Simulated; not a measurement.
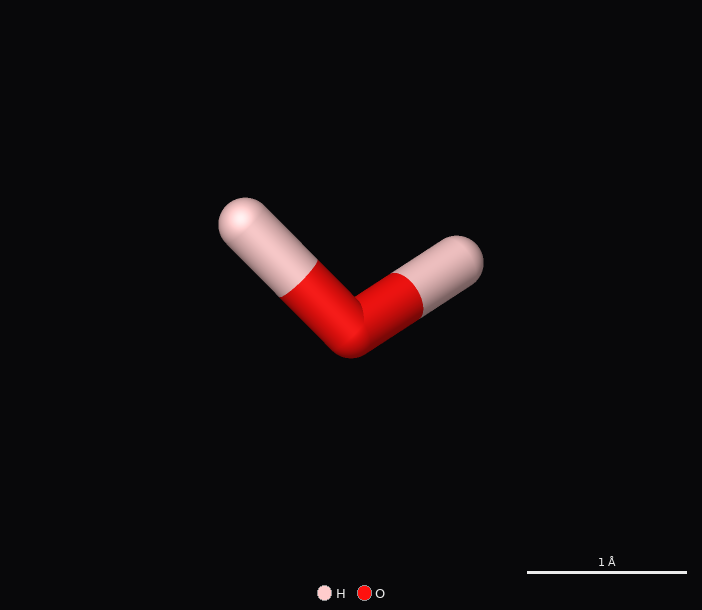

The picture shows a molecular structure as a stick model. Every bond is drawn as one stick, whatever its order.

Computed geometry: PBE0-D4/def2-TZVP optimisation.

Question: What is the molecular formula?

Answer: H₂O, 3 atoms: 2 hydrogen and 1 oxygen.

Question: What is the point group of this geometry?

Answer: C2v.

Timing: the PBE0-D4/def2-TZVP relaxation behind this (3 atoms in its input) took 0.8 s of wall time on 2 threads of Arm Neoverse V2. The host was shared, and the program was a development build.
